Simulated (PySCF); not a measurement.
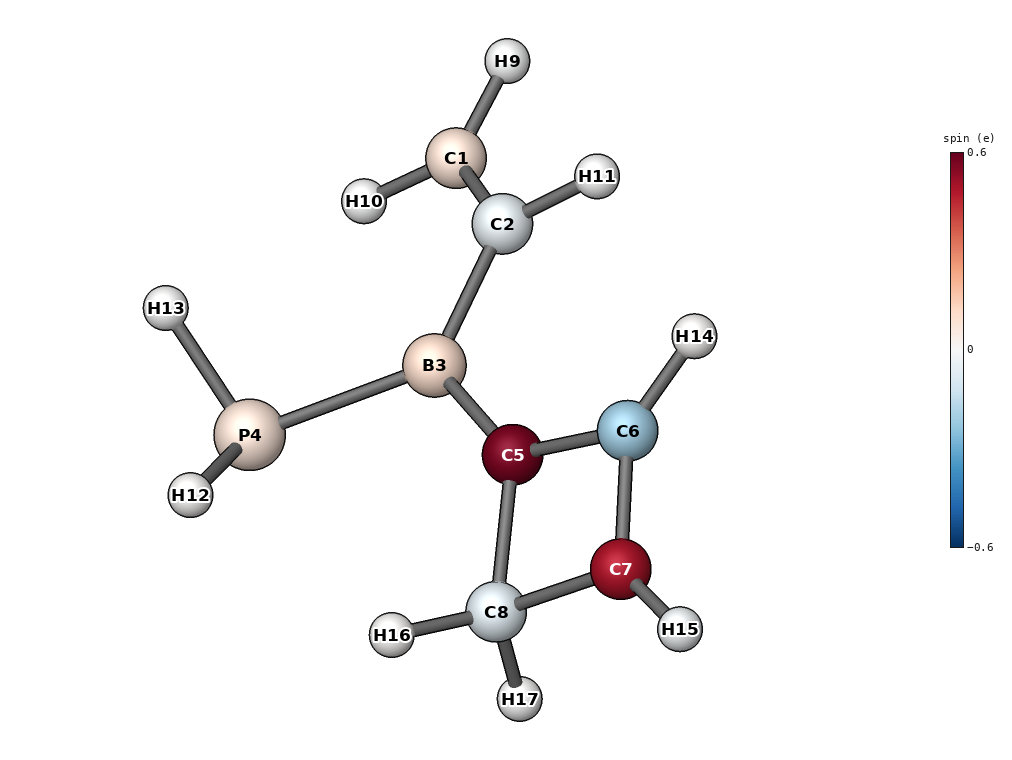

Atoms are coloured by their Mulliken spin populations. State: neutral, doublet. The geometry was computed by an optimisation with GFN2-xTB. No frequency run is at hand to confirm it as a minimum. Method: UKS B3LYP, pcH-1 on B C H P, non-relativistic (PySCF 2.14.0).

> Which atom carries the largest spin population?

C5 (0.56 e).

> Which atom has the lowest spin population?

C6 (−0.21 e); a negative value comes from spin polarisation.

List the Mulliken spin populations.

| atom | value (e) |
| --- | --- |
| C1 | 0.08 |
| C2 | −0.05 |
| B3 | 0.10 |
| P4 | 0.08 |
| C5 | 0.56 |
| C6 | −0.21 |
| C7 | 0.49 |
| C8 | −0.06 |
| H9 | 0.00 |
| H10 | 0.00 |
| H11 | 0.00 |
| H12 | 0.00 |
| H13 | 0.00 |
| H14 | 0.01 |
| H15 | −0.02 |
| H16 | 0.01 |
| H17 | 0.00 |

Mulliken values depend strongly on the basis set. The geometry is semi-empirical. Around B, P such bond lengths and angles can be off by a tenth of an ångström or more and by several degrees, and values that hang on the shape move with them.

Timing: the PySCF run behind this (17 atoms in its input) took 2.1 min (wall time) on one thread of Arm Neoverse V1, with a peak memory of 0.97 GiB. The host was shared with other jobs.
